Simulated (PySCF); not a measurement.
```yaml
atoms:
  - { symbol: C, position_ang: [3.4106, 0.1040, -0.0386] }
  - { symbol: C, position_ang: [2.0257, -0.5284, 0.0420] }
  - { symbol: C, position_ang: [0.9320, 0.4603, -0.3570] }
  - { symbol: C, position_ang: [-0.4718, -0.1437, -0.3580] }
  - { symbol: C, position_ang: [-0.9371, -0.5895, 1.0312] }
  - { symbol: N, position_ang: [-2.3685, -0.7961, 0.9425] }
  - { symbol: Si, position_ang: [-3.1674, 0.1913, -0.2084] }
  - { symbol: C, position_ang: [-1.5177, 0.8439, -0.8844] }
  - { symbol: H, position_ang: [3.4743, 0.9654, 0.6233] }
  - { symbol: H, position_ang: [3.6214, 0.4364, -1.0529] }
  - { symbol: H, position_ang: [4.1766, -0.6109, 0.2541] }
  - { symbol: H, position_ang: [1.9849, -1.3978, -0.6184] }
  - { symbol: H, position_ang: [1.8504, -0.8760, 1.0617] }
  - { symbol: H, position_ang: [0.9539, 1.3147, 0.3251] }
  - { symbol: H, position_ang: [1.1464, 0.8361, -1.3610] }
  - { symbol: H, position_ang: [-0.4800, -1.0270, -1.0055] }
  - { symbol: H, position_ang: [-0.4513, -1.5232, 1.3317] }
  - { symbol: H, position_ang: [-0.6845, 0.1809, 1.7751] }
  - { symbol: H, position_ang: [-2.7860, -1.2016, 1.7628] }
  - { symbol: H, position_ang: [-3.9370, -0.6423, -1.1348] }
  - { symbol: H, position_ang: [-4.0029, 1.2722, 0.3323] }
  - { symbol: H, position_ang: [-1.4654, 0.9203, -1.9679] }
  - { symbol: H, position_ang: [-1.3112, 1.8379, -0.4847] }
```

Geometry: GFN2-xTB.

The calculation used PySCF, PBE0/pcSseg-1, SCF density, gas phase, non-relativistic.

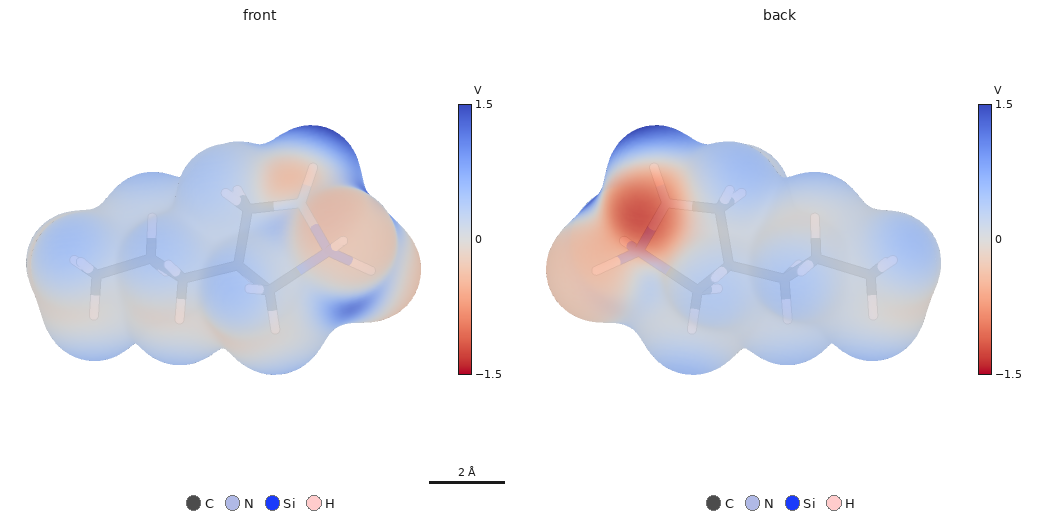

C6H15NSi (SMILES CCC[C@H]1CN[SiH2]C1). The electrostatic potential painted on the density surface at 0.002 e/bohr³, seen from the front and from behind; the colour scale runs from red (negative) to blue (positive).

Describe the electrostatic potential map.

Answer. The most negative region (about −1.2 V) lies over N6, the most positive (about +1.4 V) over H19. N6 is a likely acceptor of a hydrogen bond.

What dipole moment does the calculation give?

Answer. Its dipole moment is 0.88 D.

The PBE0/pcSseg-1 NMR shielding run behind this (23 atoms in its input) needed 74 s on one thread of Intel Xeon at 2.7 GHz, with a peak memory of 0.95 GiB. The host was shared with other jobs, which can slow a run.
